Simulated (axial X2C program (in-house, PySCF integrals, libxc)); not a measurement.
## Relativistic diatomic calculation for NbMg

- system: NbMg, single determinant with M_S = 5/2 and |Λ| = 0.
- method: PBE0, spin-free X2C-1e, Nb dyall-cv3z, Mg dyall-cv3z (cores contracted) (axial X2C program (in-house, PySCF integrals, libxc))

**Input**
```
{"zs": [41, 12], "q": 0, "bas": ["dyall-cv3z", "dyall-cv3z"], "levels": ["PBE0", "HF", "PBE50"], "cc": true, "r0": 2.86, "thr": -2.0, "nmax": 90, "npts": 10, "nst": 2, "ntry": 6}
```

The line is the task of a batch: nuclear charges, charge, bases, the levels to run, a first guess of the distance and further settings. This report covers PBE0 without spin-orbit coupling. The log is that of the reference distance 2.95 Å, started from orbitals converged before.

Hardware: 1 thread of Arm Neoverse V2, 24 GiB of memory available, shared host.

Launched within a batch (the task file carries these settings):
```bash
python <driver script> task.json out
```

**The program's output**
```
spin-free X2C-1e  PBE0
basis functions 238  fitting functions 1010  grid points 5085
iter        total energy     max residual
   1      -4019.374960042     5.36e-05
   2      -4019.374960150     5.75e-05
   3      -4019.374960283     5.52e-05
   4      -4019.374960338     3.21e-05
   5      -4019.374960363     2.63e-05
   6      -4019.374960371     1.59e-05
converged
one-electron -5728.14171130  Coulomb 1756.57436758  exact exchange -33.46422625  xc functional -102.59938626  nuclear repulsion 88.25599586
```

**The points of the curve**

| R (Å) | E (hartree) | dipole (D; origin at the first atom, positive when the second is positive) | highest filled (eV) | lowest empty (eV) |
| --- | --- | --- | --- | --- |
| 2.773 | −4019.372768 | 0.97 | −4.21 | −2.30 |
| 2.861 | −4019.374256 | 0.84 | −4.25 | −2.25 |
| 2.950 | −4019.374960 | 0.76 | −4.28 | −2.21 |
| 3.053 | −4019.375036 | 0.72 | −4.32 | −2.17 |
| 3.156 | −4019.374517 | 0.69 | −4.36 | −2.13 |

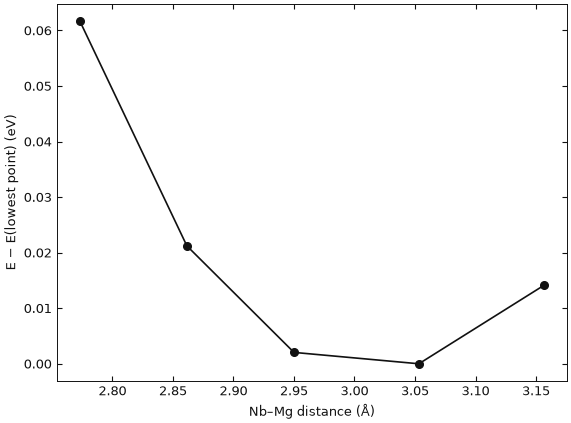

Energy at 5 bond lengths, for one set of occupations held fixed; the line joins the points. A polynomial of degree 3 through 5 points gives rₑ = 3.012 Å, ωₑ = 156.4 cm⁻¹ and Bₑ = 0.09750 cm⁻¹. The minimum lies 0.49 eV below Nb + Mg, each computed as one determinant at the same level.

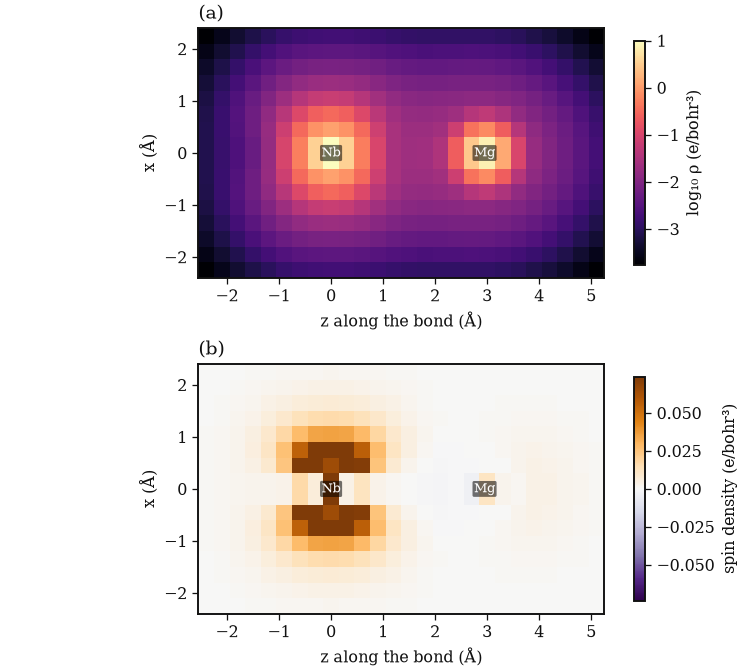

(a) electron density on a logarithmic scale; (b) spin density, in a plane that holds the axis, at 2.95 Å, on points 0.3 Å apart (one half computed, the other mirrored); the structure near the nuclei is finer than these points.

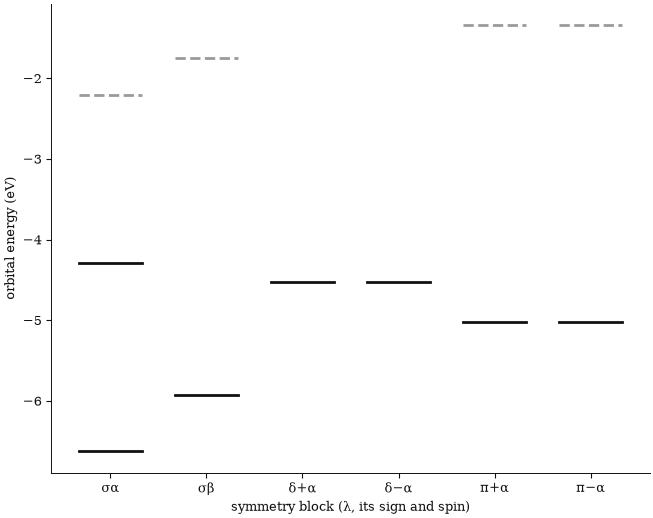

Orbital energies near the frontier at 2.95 Å, filled (solid) and empty (dashed); a label such as π−α means λ = −1 and α spin. The highest filled orbital (σα; 41 % Nb s, 26 % Mg p) lies at −4.28 eV, the lowest empty one (σα; 70 % Nb d, 18 % Mg p) at −2.21 eV.

**Key numbers**

- outcome: converged
- bond length rₑ: 3.012 Å
- ωₑ: 156.4 cm⁻¹
- energy at the minimum: −4019.37509 hartree
- depth below the fragments: 0.49 eV
- largest ⟨S²⟩ along the curve: 8.76
- wall time: 8.9 s
- peak memory: 1 GiB

**Remarks**

To bear in mind: 5 of the 10 points asked for were kept.
